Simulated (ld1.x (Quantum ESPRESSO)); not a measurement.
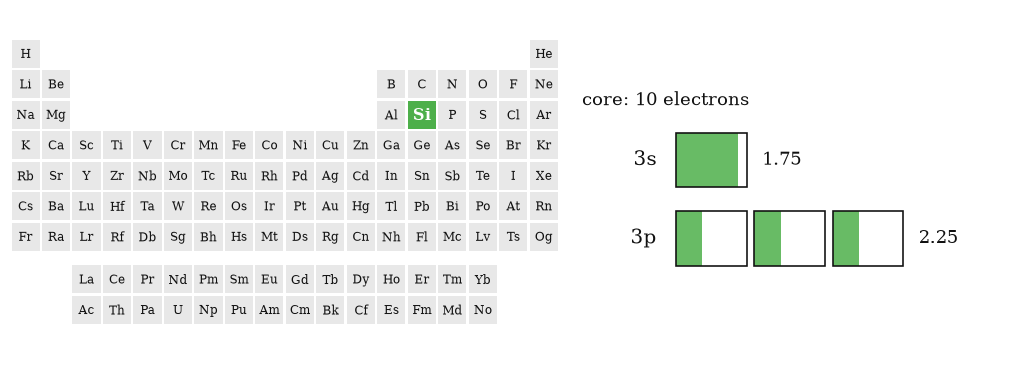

*Left, the place of silicon in the periodic table; right, the valence shells of the reference configuration: a box for each of the 2l + 1 orbitals, shaded by the share of the shell that is filled, with the electron count at the right. The shells are those of the unaltered input.*

**Run report: Si, pseudopotential generation**

- system: silicon (Si, Z = 14), core [Ne], reference valence 3s1.75 3p2.25, valence charge 4. (This line and the method describe the unaltered input from which the odd one was made.)
- method: PAW potential, BP86, scalar-relativistic, made with ld1.x (Quantum ESPRESSO) 7.5

Input file:
```
 &input
   title='Si', zed=14., rel=1, dft='GGA', iswitch=3,
   config='[Ne] 3s1.75 3p2.25 3d-2',
   nld=3, rlderiv=2.30, eminld=-3.0, emaxld=5.0, deld=0.02
 /
 &inputp
   pseudotype=3, lpaw=.true., tm=.true., lloc=2,
   nlcc=.true., new_core_ps=.true., rcore=0.95,
   which_augfun='PSQ', rmatch_augfun_nc=.true.,
   file_pseudopw='Si.UPF', file_wfcaegen='ae.wfc', file_wfcncgen='nc.wfc', file_beta='beta', file_chi='chi', file_wfcusgen='us.wfc'
 /
5
3S  1  0   1.75   0.00  1.35  1.60  0.0
3S  1  0   0.00  -0.40  1.35  1.60  0.0
3P  2  1   2.25   0.00  1.80  2.05  0.0
3P  2  1   0.00   1.35  1.80  2.05  0.0
3D  3  2  -2.00   0.25  2.10  2.10  0.0
 &test
   configts(1)='3s1.75 3p2.25'
 /
```

Hardware: 1 CPU thread, shared host.

Run as:
```bash
ld1.x < Si.in > Si.out
```

Log:
```
     Program LD1 v.7.5

 %%%%%%%%%%%%%%%%%%%%%%%%%%%%%%%%%%%%%%%%%%%%%%%%%%%%%%%%%%%%%%%%%%%%%%%%%%%%%%
     Error in routine set_dft_from_name (1):
     GGA: unrecognized dft
 %%%%%%%%%%%%%%%%%%%%%%%%%%%%%%%%%%%%%%%%%%%%%%%%%%%%%%%%%%%%%%%%%%%%%%%%%%%%%%

     stopping ...
```

What the run reported:

| quantity | value |
| --- | --- |
| outcome | refused by the program |

Diagnosis:

One thing in this input was made wrong on purpose: functional typed as GGA. The generator stopped with the message “set_dft_from_name: GGA: unrecognized dft”.

Run time: the calculation behind this lasted 0.58 s of wall time on one thread (processor not recorded).
